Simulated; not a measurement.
# F3H2NSi: what the fields show

```xyz
7

Si   -0.0010   -0.0010    0.0842
N     0.0336   -0.0666    1.7616
H    -0.7611   -0.3636    2.3135
H     0.7520    0.3923    2.3069
F     1.4941   -0.0155   -0.4851
F    -0.6910    1.2987   -0.5549
F    -0.8250   -1.2443   -0.4946
```

All numbers below come from RKS PBE0-D4/def2-SVP.

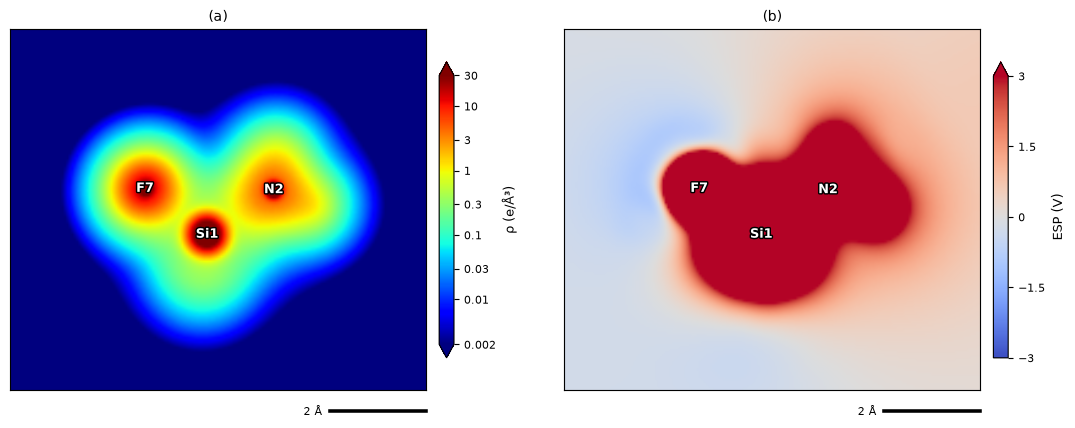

Figure 1. (a) electron density; (b) electrostatic potential on the plane of atoms N2, Si1 and F7.

Read the bonding off the picture.

Answer. The plane passes through Si, N and F nuclei.
Si–F (1.60 Å): ρ is about 1.1 e/Å³ halfway.
Si–N (1.68 Å): ρ at the midpoint is about 1.2 e/Å³.
In this plane, outside the dense part of the molecule, the potential is most negative (−1.0 V) near F7.

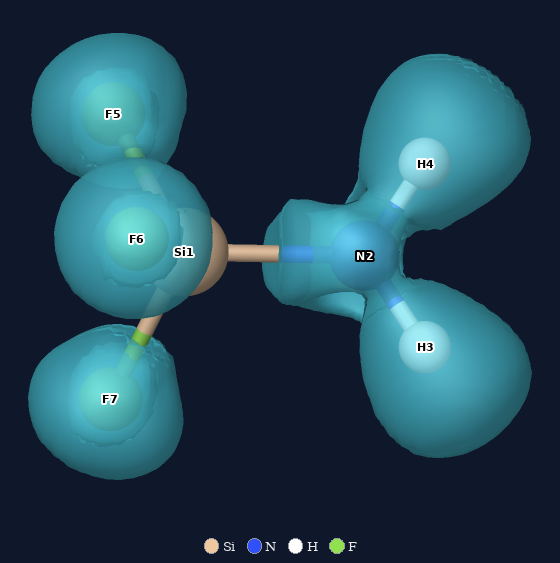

Figure 2. Isosurface of the electron localisation function at 0.8 (cyan), seen at an oblique angle. Only the valence region is drawn (cores and ρ < 0.01 e/Å³ removed).

Where are the electrons localised?

Answer. The surface consists of three regions wrapped around F (its lone pairs, merged into a ring or cap) and one joined region spread over several atoms (H, N), in which their bonds and any lone pairs are merged. Along the contacts the grid gives the following. Si–F (1.60 Å): the ELF peaks at about 0.85 in the valence shell of F, 0.6 Å from its nucleus, and is about 0.40 at the midpoint. Si–N (1.68 Å): the ELF peaks at about 0.90 between the atoms: a polar covalent bond.

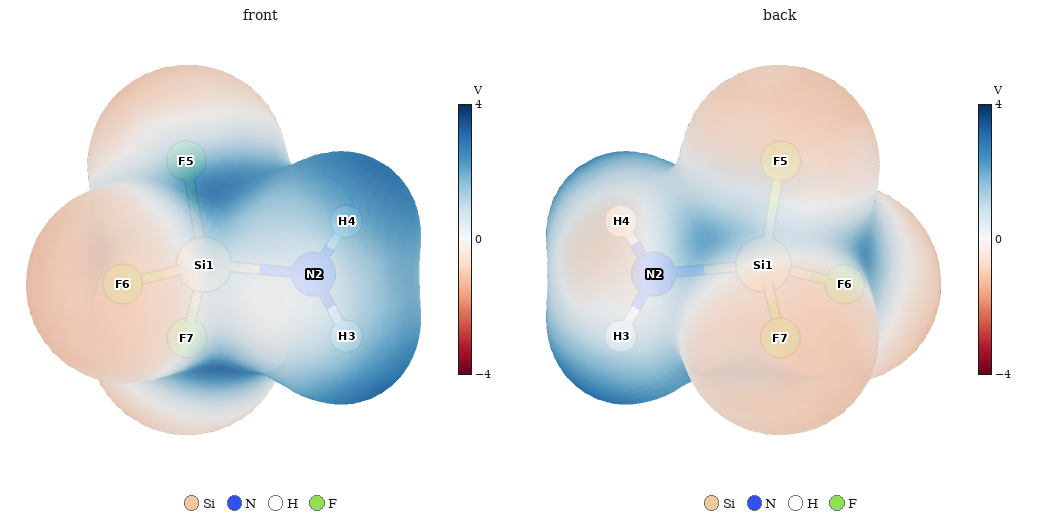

Figure 3. The molecular electrostatic potential painted on the density surface at 0.004 e/bohr³, seen from the front and from behind; the colour scale runs from red (negative) to blue (positive).

Where is the surface potential most negative and most positive?

Answer. The most negative region (about −1.0 V) lies over F6, the most positive (about +3.0 V) over Si1, H3 and H4.

Time and hardware: the PBE0-D4/def2-SVP relaxation behind this (7 atoms in its input) took 31 s of wall time on one thread of Intel Xeon Platinum 8488C (Sapphire Rapids), with a peak memory of 0.18 GiB. Launch command: `dft run input.yaml --threads 1 --pin off --max-ram 2048MiB --backend cpu --events-out ev --progress --plain --runs-dir out`. The host was shared with other jobs. The program was a development build.
